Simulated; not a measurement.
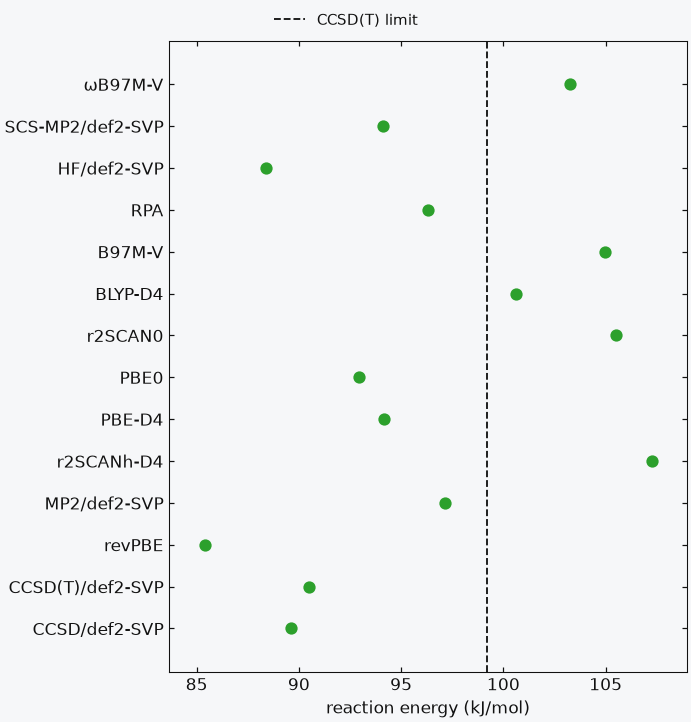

Electronic reaction energy of SiNH₅O₃ (N[Si](O)(O)O) + H₂ ([H][H]) → SiNH₅O₂ (N[SiH](O)O) + H₂O (O) (SMILES in brackets) at several levels (functionals in def2-TZVPP unless a basis is named), isolated molecules at PBE0-D4 triple-zeta geometries, minima by their frequencies, no zero-point or thermal terms. The line is frozen-core CCSD(T) at the basis limit (MP2 extrapolated from triple and quadruple zeta, plus CCSD(T) less MP2 in a smaller set). RPA holds a correlation term that converges slowly with the basis, so part of the distance to the limit is basis error. No dispersion term is added to r2SCAN0, PBE0 and revPBE. The distance of SCS-MP2/def2-SVP, HF/def2-SVP, MP2/def2-SVP, CCSD(T)/def2-SVP and CCSD/def2-SVP to the limit includes basis error.

### What do zero-point energy and temperature add?

Zero-point change 14.2 kJ/mol; at 298.15 K and 1 bar the CCSD(T) limit plus thermal terms gives an enthalpy of reaction of 110.9 and a free energy of 102.1 kJ/mol (harmonic PBE0-D4 modes, ideal gas).

### What range do the values span, the line included?

From 85.4 kJ/mol (revPBE) to 107.2 kJ/mol (r2SCANh-D4).
